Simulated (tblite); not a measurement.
# C7H10: molecular dynamics (part 1 of 2)

System: C7H10, SMILES C=CC(=C)C(=C)C.
Method: GFN2-xTB Langevin dynamics, gas phase (tblite 0.8.0).

It belongs to a series of runs on one base structure; here: H on C replaced by CH3.

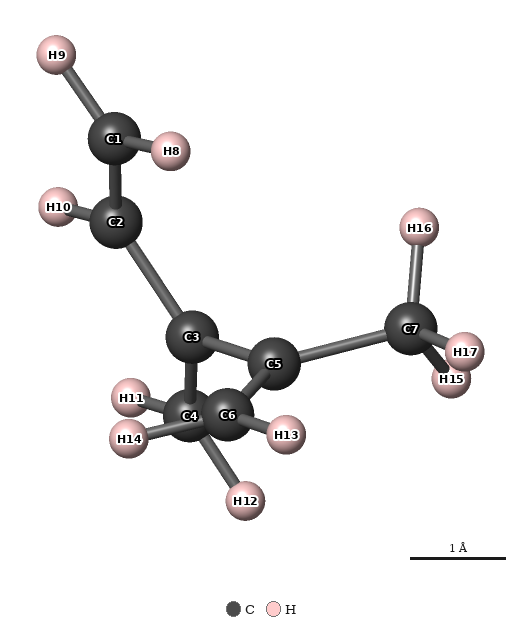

Figure 1. The input geometry (ball-and-stick view, seen at a tilt; atoms are numbered from 1 in the order of the input). Bond lengths as drawn: C–C 1.32 to 1.50 Å and C–H 1.08 to 1.09 Å.

The input
```
{"job": {"kind": "md", "xc": "GFN2-xTB", "basis": "xTB", "temperature": 300, "steps": 2000, "every": 50}, "charge": 0, "multiplicity": 1}
C      0.822107     1.915297     0.882179
C      1.195917     1.208888    -0.178323
C      0.506471     0.026258    -0.675428
C      0.954488    -0.637513    -1.740805
C     -0.709778    -0.429239     0.048513
C     -1.885136     0.143336    -0.153719
C     -0.497831    -1.559223     1.009485
H     -0.050802     1.654806     1.457767
H      1.372799     2.781540     1.207631
H      2.076239     1.498431    -0.738812
H      1.834722    -0.322531    -2.276851
H      0.448732    -1.510665    -2.116799
H     -2.773059    -0.180278     0.363733
H     -2.002994     0.956613    -0.849671
H     -0.091771    -2.424118     0.486370
H      0.223433    -1.268483     1.773143
H     -1.430535    -1.841089     1.491675
```

The first line tells a small driver script what to run in tblite; the rest is the geometry in Å.

Run on 1 CPU thread, shared host.

Command:
```bash
OMP_NUM_THREADS=1 python <driver script> task.json out
```

Log
```
t/fs     T/K      E/eV
    0.0   259.0   -544.16667
   25.0   196.6   -543.77759
   50.0   333.9   -543.76695
   75.0   332.6   -543.65626
  100.0   267.7   -543.58223
  125.0   375.4   -543.79252
  150.0   261.9   -543.55394
  175.0   452.3   -543.74156
  200.0   325.7   -543.47315
  225.0   296.7   -543.53723
  250.0   218.9   -543.40042
  275.0   310.6   -543.42743
  300.0   260.7   -543.46599
  325.0   259.3   -543.40919
  350.0   307.2   -543.57593
  375.0   328.6   -543.66592
  400.0   277.5   -543.53658
  425.0   289.8   -543.72872
  450.0   326.9   -543.75188
  475.0   268.7   -543.65139
  500.0   296.8   -543.62186
  525.0   251.3   -543.43835
  550.0   323.7   -543.59654
  575.0   280.7   -543.68279
  600.0   244.1   -543.56652
  625.0   284.5   -543.76180
  650.0   212.1   -543.63565
  675.0   302.7   -543.80071
  700.0   248.1   -543.46137
  725.0   304.6   -543.63387
  750.0   291.0   -543.43941
  775.0   249.4   -543.41143
  800.0   292.9   -543.58223
  825.0   322.2   -543.45231
  850.0   335.3   -543.60796
  875.0   319.6   -543.64983
  900.0   330.5   -543.71914
  925.0   198.7   -543.73130
  950.0   270.5   -543.82636
  975.0   363.8   -543.71289
 1000.0   342.2   -543.48036
```

Trajectory as extended XYZ (Å, eV, eV/Å), 28 of the 41 frames kept, from step=0 to step=40
```
17
Properties=species:S:1:pos:R:3:forces:R:3 step=0 time_fs=0.0 energy=-544.16667 temperature=259.0
C     0.8221    1.9153    0.8822    0.0009  -0.0007   0.0022
C     1.1959    1.2089   -0.1783    0.0040   0.0048   0.0042
C     0.5065    0.0263   -0.6754    0.0020   0.0058   0.0022
C     0.9545   -0.6375   -1.7408   -0.0005  -0.0035   0.0043
C    -0.7098   -0.4292    0.0485    0.0001   0.0032  -0.0028
C    -1.8851    0.1433   -0.1537   -0.0051   0.0020  -0.0015
C    -0.4978   -1.5592    1.0095    0.0021  -0.0011  -0.0027
H    -0.0508    1.6548    1.4578    0.0065   0.0050  -0.0018
H     1.3728    2.7815    1.2076   -0.0050  -0.0033  -0.0022
H     2.0762    1.4984   -0.7388   -0.0003  -0.0055   0.0015
H     1.8347   -0.3225   -2.2769   -0.0039  -0.0045   0.0063
H     0.4487   -1.5107   -2.1168    0.0016  -0.0023  -0.0032
H    -2.7731   -0.1803    0.3637   -0.0024  -0.0026   0.0000
H    -2.0030    0.9566   -0.8497   -0.0081   0.0028   0.0002
H    -0.0918   -2.4241    0.4864    0.0033  -0.0022  -0.0041
H     0.2234   -1.2685    1.7731    0.0056   0.0029  -0.0027
H    -1.4305   -1.8411    1.4917   -0.0007  -0.0008  -0.0001
17
Properties=species:S:1:pos:R:3:forces:R:3 step=1 time_fs=25.0 energy=-543.77759 temperature=196.6
C     0.8240    1.9541    0.9109    0.1257  -1.4113  -0.6751
C     1.2115    1.2174   -0.1637   -1.8895   0.0319   1.1458
C     0.4912    0.0093   -0.6582   -0.1333  -0.2590   0.3457
C     0.8884   -0.5756   -1.7931    0.3686  -0.4608   0.1674
C    -0.7596   -0.5474    0.0390    2.4298   1.3984   0.1352
C    -1.8676    0.1030   -0.1784   -2.0843  -0.1285   0.1156
C    -0.6108   -1.6325    1.0557   -0.9372   0.7591   0.7956
H    -0.0135    1.5882    1.5518    0.8825   0.5872  -0.6442
H     1.3926    2.8312    1.2128   -0.3856  -0.3220  -0.0434
H     1.9988    1.5403   -0.8073    0.4216   0.1354  -0.1239
H     1.7659   -0.2464   -2.3278   -0.0243   0.2115  -0.0079
H     0.4866   -1.5070   -2.1909   -0.2187   0.4468   0.2605
H    -2.7731   -0.3148    0.2802    0.1650   0.4933  -0.1598
H    -2.0250    0.9472   -0.8372    0.2854  -0.2922   0.0475
H    -0.4191   -2.5110    0.5216    0.4682  -1.5078  -0.5339
H     0.1699   -1.4663    1.8021    0.0639   0.1881  -0.3891
H    -1.5571   -1.7695    1.6242    0.4620   0.1300  -0.4358
17
Properties=species:S:1:pos:R:3:forces:R:3 step=3 time_fs=75.0 energy=-543.65626 temperature=332.6
C     0.6899    1.8936    0.9163   -0.1152   0.1130   0.1297
C     1.0769    1.1549   -0.0916   -0.0355  -1.4725  -2.5461
C     0.2547    0.0589   -0.6619    0.2598  -0.8014  -0.2746
C     0.5116   -0.6202   -1.8070   -0.8513   0.2470   1.2375
C    -0.9440   -0.4430    0.1092    0.1757   0.4271  -0.0088
C    -2.0898    0.2264    0.1491    1.0095   0.3044  -0.6777
C    -0.6251   -1.7308    0.8183    1.1586   0.1388  -0.3246
H    -0.1684    1.5780    1.4637   -0.3740   0.2037   0.3326
H     1.1704    2.8078    1.1459    0.3967   0.4064   0.5137
H     1.9355    1.3118   -0.7634   -0.2407   0.4294   0.6850
H     1.2857   -0.5901   -2.5276    0.8183   0.7557  -0.0053
H    -0.1976   -1.3753   -2.0939   -0.3192  -0.1663   0.0368
H    -2.9529   -0.1252    0.6229   -0.8483  -0.4972   0.7101
H    -2.2147    1.1701   -0.3688    0.1459  -0.1639  -0.0040
H    -0.4888   -2.5368    0.0636    0.1323   0.5019   0.6650
H     0.2992   -1.5499    1.4048    0.0349  -0.2796  -0.7423
H    -1.2767   -2.0585    1.5851   -1.3475  -0.1464   0.2729
17
Properties=species:S:1:pos:R:3:forces:R:3 step=4 time_fs=100.0 energy=-543.58223 temperature=267.7
C     0.6879    1.7884    0.9068   -0.0747  -0.3104   0.6403
C     0.9562    1.0768   -0.1705   -0.7783  -0.8931  -0.0069
C     0.0916    0.0185   -0.6702    0.3776   0.4146  -0.7679
C     0.2888   -0.6158   -1.8188    0.8113   0.3266  -0.2443
C    -0.9720   -0.3934    0.1836   -0.6907  -1.0983   0.9214
C    -2.0754    0.2771    0.3357   -2.6020  -0.1066   1.3291
C    -0.6508   -1.7238    0.7942    0.0247  -0.2623   0.3051
H    -0.2420    1.5950    1.4500    0.5052   0.4279  -0.1696
H     1.4444    2.4179    1.3361   -0.2174   0.3540   0.0429
H     1.8459    1.0886   -0.7128    1.4314   0.6411  -0.5915
H     1.1499   -0.3307   -2.3725    0.4925   0.1683  -0.6455
H    -0.2753   -1.4014   -2.2705   -0.4072  -0.1430   0.2942
H    -2.8798   -0.1812    0.9876    0.8604   0.8050  -0.7451
H    -2.3197    1.2319   -0.1141    0.1987  -0.3084   0.0110
H    -0.6124   -2.4108   -0.0513    0.0190  -0.3263   0.4145
H     0.3088   -1.6602    1.2674    1.0800   0.0983  -0.2713
H    -1.2100   -2.1140    1.6422   -1.0306   0.2125  -0.5164
17
Properties=species:S:1:pos:R:3:forces:R:3 step=6 time_fs=150.0 energy=-543.55394 temperature=261.9
C     0.9980    1.7402    0.8039    1.2966  -0.9710  -2.0042
C     1.0706    0.8252   -0.1821    0.2751   1.0197   0.9218
C     0.0510   -0.0617   -0.6191   -1.1702  -0.8817  -1.3434
C     0.1728   -0.4760   -1.9143   -0.6575  -0.1362   1.1552
C    -1.0672   -0.4475    0.3022   -1.1902  -0.4388   0.1422
C    -2.1454    0.3045    0.6314    2.7719  -0.1568  -2.1840
C    -0.9360   -1.8207    0.9190    0.1960   0.4581   1.6391
H     0.1335    1.9045    1.3599   -0.8236   0.1315   0.8508
H     1.8616    2.3697    0.8561   -0.0316   0.4257   0.5791
H     1.9150    0.7696   -0.8521    0.4407   0.2826   0.3264
H     1.0754   -0.2178   -2.4594   -0.4124  -0.0879  -0.0243
H    -0.5952   -1.0543   -2.4365    0.4586   0.2290   0.3508
H    -3.0086    0.0454    1.1491   -0.6574  -0.5857   0.9034
H    -2.1608    1.2266    0.0961   -0.3673   0.7579   0.0394
H    -0.9891   -2.7051    0.3056    0.2456   0.1810  -0.5943
H    -0.0178   -1.8566    1.5517   -0.3177  -0.0870  -0.6877
H    -1.7517   -1.9032    1.6438   -0.0564  -0.1404  -0.0703
17
Properties=species:S:1:pos:R:3:forces:R:3 step=7 time_fs=175.0 energy=-543.74156 temperature=452.3
C     1.1166    1.7349    0.7951   -0.7333  -0.6327  -0.1250
C     1.1598    0.8416   -0.1764   -0.1127  -1.3318  -0.8038
C     0.0189   -0.0335   -0.5945    0.7688   0.1715  -1.1749
C    -0.0297   -0.4609   -1.8753    0.4690   0.7801   1.6843
C    -1.0440   -0.4220    0.3422   -1.0986  -0.3838  -0.0584
C    -2.0862    0.3941    0.5126    0.3701   0.2847   0.6377
C    -1.0622   -1.8277    0.9240    2.0806   0.1364  -0.5544
H     0.1521    1.8631    1.2623    0.1056   0.2271   0.2625
H     1.9424    2.2764    1.1766    0.4336   0.3779  -0.0138
H     2.0397    0.5457   -0.7796   -0.2613   0.6965   0.6307
H     0.6701   -0.1093   -2.5958    0.3232  -0.0198  -0.3196
H    -0.7859   -1.1180   -2.1786   -0.7896  -0.5977  -0.4709
H    -2.8180    0.1980    1.2979    0.0110  -0.0289  -0.6025
H    -2.1330    1.3749    0.0338    0.0461  -0.4295   0.2667
H    -0.8146   -2.6272    0.1890   -0.1767   0.7828   0.0511
H    -0.2183   -1.8930    1.6511   -0.8298  -0.0115  -0.0868
H    -2.0121   -2.0698    1.3241   -0.6061  -0.0213   0.6771
17
Properties=species:S:1:pos:R:3:forces:R:3 step=9 time_fs=225.0 energy=-543.53723 temperature=296.7
C     1.1267    1.6472    0.7727    1.1663   0.2574   0.0537
C     1.0924    0.9118   -0.3375   -1.7142  -0.2691   2.2234
C    -0.0577    0.0215   -0.6033    0.7127   1.6405   0.9313
C    -0.1381   -0.5150   -1.7823    0.1818  -0.5134  -2.8119
C    -1.1090   -0.2496    0.3921   -0.8180   1.4053   0.3630
C    -2.1201    0.5908    0.6633    0.9583  -0.9098  -0.9768
C    -0.9583   -1.5895    0.9631   -0.6667  -1.8614  -0.1963
H     0.3375    1.6296    1.5000   -0.0871   0.0751   0.0032
H     2.0236    2.2473    1.0253   -0.8382  -0.3091  -0.2387
H     1.9016    0.9030   -0.9863    1.0094  -0.0590  -1.1784
H     0.6594   -0.3209   -2.5274   -0.7582  -0.3314   0.4118
H    -1.0334   -1.0248   -2.1141    0.3330  -0.2441  -0.0395
H    -2.8694    0.3826    1.3786   -0.4304  -0.3207   0.5077
H    -2.3347    1.3922   -0.0048    0.2470   0.7141   0.0675
H    -0.6439   -2.2253    0.1230   -0.2091  -0.1144  -0.0641
H    -0.0816   -1.6994    1.6175   -0.8617   0.1632   0.5430
H    -1.9796   -2.0199    1.2662    1.7750   0.6768   0.4012
17
Properties=species:S:1:pos:R:3:forces:R:3 step=10 time_fs=250.0 energy=-543.40042 temperature=218.9
C     1.2529    1.6198    0.8344   -0.9591  -0.9855  -0.2435
C     1.0106    1.0073   -0.3249   -0.6919   0.1710   0.0367
C    -0.1692    0.1414   -0.7175    1.7344   0.1273   1.3826
C    -0.0601   -0.5703   -1.8395    0.2816   0.5195   0.3685
C    -1.1385   -0.2116    0.3423   -1.3824  -0.1019   0.7321
C    -2.1612    0.5671    0.7653    2.2521   1.2244  -1.4876
C    -1.0049   -1.5508    1.0818   -1.2930   0.7159  -0.9307
H     0.6232    1.5283    1.6900   -0.4912   0.0418   0.2599
H     2.1498    2.1413    1.0050    0.7918   0.4793   0.0110
H     1.8222    1.1595   -1.0215   -0.3511  -0.3154  -0.6636
H     0.7408   -0.2912   -2.4852    0.2454  -0.1402  -0.5423
H    -0.6707   -1.3946   -2.1208   -0.4797  -0.0663  -0.1006
H    -2.9559    0.3270    1.3943   -0.5974  -0.8019   0.9639
H    -2.1677    1.6471    0.5401   -0.0563  -0.6855  -0.4818
H    -0.7907   -2.4805    0.5890    0.0431  -0.0419  -0.9889
H    -0.2282   -1.4440    1.7833    0.7500   0.2878   1.1329
H    -1.9874   -1.6373    1.5351    0.2035  -0.4284   0.5515
17
Properties=species:S:1:pos:R:3:forces:R:3 step=12 time_fs=300.0 energy=-543.46599 temperature=260.7
C     1.2714    1.5073    0.8169    0.0366  -0.1375   1.5200
C     0.8066    1.1100   -0.3433   -0.9478   0.4578  -0.1812
C    -0.2012    0.0802   -0.6038    1.7316  -0.0947  -0.1647
C    -0.2268   -0.5708   -1.7678   -0.1222   0.0303  -0.0607
C    -1.1249   -0.1631    0.5135   -0.9448   0.0650  -0.8713
C    -2.0319    0.7793    0.6741   -0.6186   0.0580   0.6967
C    -1.0895   -1.5015    1.1397    1.2741  -0.8333  -1.3085
H     1.0904    0.9192    1.7214    0.2197   0.4101  -0.2372
H     1.7985    2.4518    0.9040    0.1505  -0.4803   0.1386
H     0.9817    1.8137   -1.1060    0.2989   0.3094  -1.4143
H     0.4639   -0.3265   -2.6013   -0.7311  -0.3670   0.8103
H    -0.9938   -1.3359   -1.8739    0.3733   0.1949  -0.4745
H    -2.9148    0.7072    1.2609   -0.2787  -0.4981   0.8381
H    -1.9843    1.7537    0.2747    0.4251   0.6273  -0.8588
H    -1.2241   -2.2789    0.3369   -0.6613   0.5239   0.8316
H    -0.0059   -1.6418    1.2976   -0.3569  -0.1458   0.9310
H    -1.7195   -1.6199    2.0127    0.1516  -0.1199  -0.1951
17
Properties=species:S:1:pos:R:3:forces:R:3 step=13 time_fs=325.0 energy=-543.40919 temperature=259.3
C     1.3258    1.5185    0.8585   -0.9714  -1.0930  -1.3511
C     0.7875    1.2409   -0.3390   -0.4649  -2.0942   1.3386
C    -0.1958    0.0689   -0.6076    0.5700   2.2521   0.6784
C    -0.3129   -0.5854   -1.7447    0.0089  -0.9176  -0.5640
C    -1.1757   -0.1872    0.4730   -0.5812   2.7970  -0.0091
C    -1.9720    0.8382    0.8366    0.8135  -0.2902  -1.4356
C    -1.1639   -1.4756    1.1363    1.5596  -0.8487   1.5626
H     0.9677    0.9416    1.6574   -0.2141  -0.2856   1.2690
H     2.1629    2.1498    1.0045    0.1688   0.5811   0.0239
H     1.2628    1.7379   -1.1117    0.1973   0.5951  -1.9406
H     0.3632   -0.4411   -2.5810   -0.3009  -0.0836   0.1170
H    -1.0680   -1.3992   -1.7942    0.7562   0.7249  -0.2614
H    -2.5792    0.8311    1.6895   -0.8067  -0.3120   0.7878
H    -2.0981    1.7212    0.1995    0.4783  -0.3292   0.4543
H    -1.7115   -2.1960    0.5474   -0.3227  -0.2558   0.1790
H    -0.0783   -1.8232    1.1346   -1.2616   0.0974   0.3962
H    -1.5537   -1.3612    2.1936    0.3706  -0.5376  -1.2451
17
Properties=species:S:1:pos:R:3:forces:R:3 step=15 time_fs=375.0 energy=-543.66592 temperature=328.6
C     1.2769    1.5381    0.8572   -0.0412   0.8844   2.0571
C     0.8495    1.1596   -0.3196    0.2399  -0.4190  -1.7031
C    -0.2484    0.1506   -0.4967    0.4034   1.7924   0.5208
C    -0.2734   -0.5139   -1.6362   -0.5873   0.0549  -0.2811
C    -1.1715   -0.0328    0.6573    1.1812  -1.8763  -0.3753
C    -1.9043    0.9024    1.2281   -0.0070  -0.1334   0.2853
C    -1.1094   -1.5134    1.1063   -1.5803   0.8944  -0.4819
H     0.6749    1.2270    1.7517    0.9680   0.3730  -0.7634
H     2.1086    2.2613    1.0334   -0.8633  -0.8524  -0.2301
H     1.4380    1.4976   -1.2364   -1.0179  -0.6406   1.0463
H     0.4118   -0.1954   -2.3907    0.1885  -0.3982  -0.4175
H    -1.0511   -1.2198   -1.8630    0.1270  -0.1598  -0.1371
H    -2.3833    0.7668    2.1882   -0.2243  -0.1990  -0.2973
H    -2.0442    1.8503    0.7595    0.1957   0.4539  -0.0074
H    -1.9657   -2.0127    0.5598    1.0424   0.2612   0.5710
H    -0.1800   -2.0166    0.9119    0.2290   0.0739  -0.3669
H    -1.3027   -1.5742    2.1579   -0.2535  -0.1094   0.5804
17
Properties=species:S:1:pos:R:3:forces:R:3 step=16 time_fs=400.0 energy=-543.53658 temperature=277.5
C     1.2083    1.6579    0.9540   -1.6573  -1.4727  -1.8530
C     0.7982    1.1269   -0.2220    0.6078   1.0008   0.5403
C    -0.2854    0.2049   -0.4880    0.2607  -0.2430  -1.8173
C    -0.5412   -0.4644   -1.6508    0.6282   0.3175   1.2232
C    -1.1649   -0.0381    0.6076   -0.1622  -1.0213   2.1898
C    -1.6875    0.9074    1.3626   -0.2896   0.6692  -0.4083
C    -1.1690   -1.4718    1.1030   -1.3355   0.4116  -0.9427
H     0.6677    1.4973    1.8366   -0.2778  -0.4421   1.0657
H     2.0328    2.2738    0.9900    1.3409   1.1521   0.0328
H     1.3024    1.5303   -1.0746    0.4316  -0.3259  -0.6529
H     0.2033   -0.4206   -2.4636   -1.0272  -0.1538   0.3388
H    -1.4283   -1.1408   -1.6053    1.1604   0.6724  -0.7042
H    -2.3990    0.7181    2.1251   -0.1260  -0.2060   0.6461
H    -1.5183    1.9363    1.1227   -0.2744   0.3711  -0.2031
H    -1.9355   -2.0042    0.5228    0.4077  -0.2964   0.1807
H    -0.1997   -1.8912    0.9793    0.5729  -0.4618  -0.2904
H    -1.4363   -1.5236    2.1342   -0.2601   0.0280   0.6546
17
Properties=species:S:1:pos:R:3:forces:R:3 step=18 time_fs=450.0 energy=-543.75188 temperature=326.9
C     1.1074    1.8056    0.8845    0.4513   0.2583   0.8347
C     0.7271    1.2275   -0.2516    1.1063  -0.4361   0.4748
C    -0.3700    0.2648   -0.4055    0.6636   1.6530   3.0751
C    -0.5779   -0.1876   -1.5851   -0.1291  -0.8048  -3.4843
C    -1.1839   -0.0525    0.7858   -1.1617   0.3571  -0.4319
C    -1.8261    0.9083    1.4409   -0.1398   0.4474   0.6951
C    -1.3565   -1.4837    1.1760    0.8653  -0.0899   0.5599
H     0.5630    1.6530    1.8510    0.5805   0.3400  -1.1249
H     2.0328    2.4326    0.9235   -1.0954  -0.5908   0.0277
H     1.4242    1.2788   -1.1054   -0.6730   0.2578   0.2715
H     0.0807    0.1516   -2.3832   -0.2462  -0.2173  -0.0197
H    -1.3837   -0.8038   -1.8984   -0.3708  -0.5078   0.0372
H    -2.4351    0.7090    2.3430    0.3914   0.0512  -0.7976
H    -1.7158    1.9658    1.1890   -0.0695  -0.5091   0.0447
H    -1.4322   -2.2097    0.3636    0.0904   0.3848   0.0194
H    -0.4117   -1.6489    1.7265   -0.3956  -0.6457  -0.0749
H    -2.1949   -1.6189    1.8602    0.1323   0.0519  -0.1069
17
Properties=species:S:1:pos:R:3:forces:R:3 step=19 time_fs=475.0 energy=-543.65139 temperature=268.7
C     1.2070    1.9026    0.9247   -0.9375  -1.3968  -0.5088
C     0.7557    1.2630   -0.1521   -0.9369  -0.2676  -0.7998
C    -0.3943    0.2824   -0.3483    1.0527   0.7687   0.2249
C    -0.5696   -0.2352   -1.5651   -0.7642  -0.6995   0.0292
C    -1.3020   -0.0484    0.7675    0.8596  -0.4441   0.4669
C    -1.9663    0.8768    1.4525   -0.1737  -1.7502  -0.0968
C    -1.3570   -1.5009    1.2579    1.2847   1.1700   0.8664
H     0.9285    1.6940    1.9276   -0.4439  -0.1116   0.4468
H     1.9688    2.5941    0.7879    1.1329   1.0225  -0.0332
H     1.2228    1.5766   -1.1089   -0.4346  -0.4052   0.5172
H     0.1404    0.0068   -2.3287   -0.0584  -0.0606  -0.3953
H    -1.4142   -0.9298   -1.8282    1.0833   0.8644   0.3866
H    -2.5992    0.5292    2.2444   -0.1870   0.1994   0.3354
H    -2.0701    1.8611    1.1474    0.1398   1.4756  -0.3271
H    -1.1355   -2.2660    0.5627    0.1818  -0.3338  -1.0924
H    -0.6484   -1.6949    2.1105   -0.5394   0.5168  -0.6394
H    -2.3370   -1.6109    1.6138   -1.2590  -0.5479   0.6194
```

Run time: the tblite run behind this (17 atoms in its input) needed 8.3 s on one thread of Arm Neoverse V2, with a peak memory of 0.18 GiB. The machine was shared, so the time is rough.
